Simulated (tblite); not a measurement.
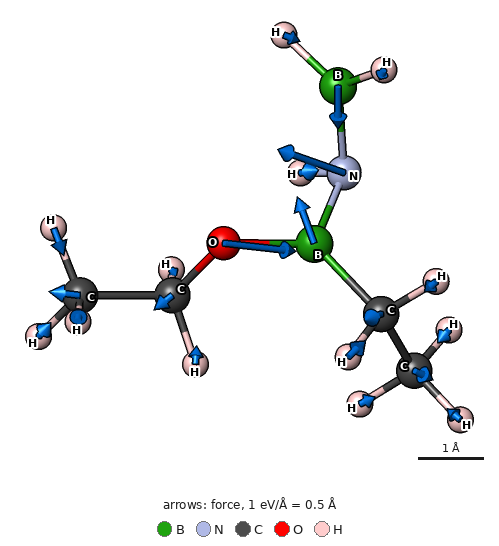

Starting geometry of C4H13B2NO with the computed forces as blue arrows. The picture is a ball-and-stick view, seen face on.

All numbers below come from tblite, GFN2-xTB geometry optimisation, gas phase. 

**What follows when this structure is relaxed?**

It isn't relaxed: the largest force vector, on the N atom, is 2.85 eV/Å. The final displacements follow the starting forces only in part (cosine between the two patterns 0.32). After 111 geometry steps the energy has fallen by 46.9 kcal/mol. The largest moves after the best rigid fit, 1.49 Å, are those of O and H atoms. By element the largest moves are O 1.49 Å, H 1.48 Å, N 1.04 Å, C 0.63 Å, B 0.44 Å. Among the contacts that change: B–O 1.487 → 1.348 Å, B–N 1.513 → 1.398 Å, B–N 1.540 → 1.444 Å, C–H 1.125 → 1.091 Å. Among the angles between lasting bonds that change: B–N–B 108.2° → 131.7°, B–O–C 108.7° → 127.1°, B–N–H 107.1° → 113.5°. Groups turn about C–O by about 95°, B–O by about 90°, B–C by about 45°.

Time and hardware: the GFN2-xTB geometry optimisation behind this (21 atoms in its input) needed 0.77 s of wall time on one thread of Arm Neoverse V1, with a peak memory of 0.18 GiB. The host was shared with other jobs.
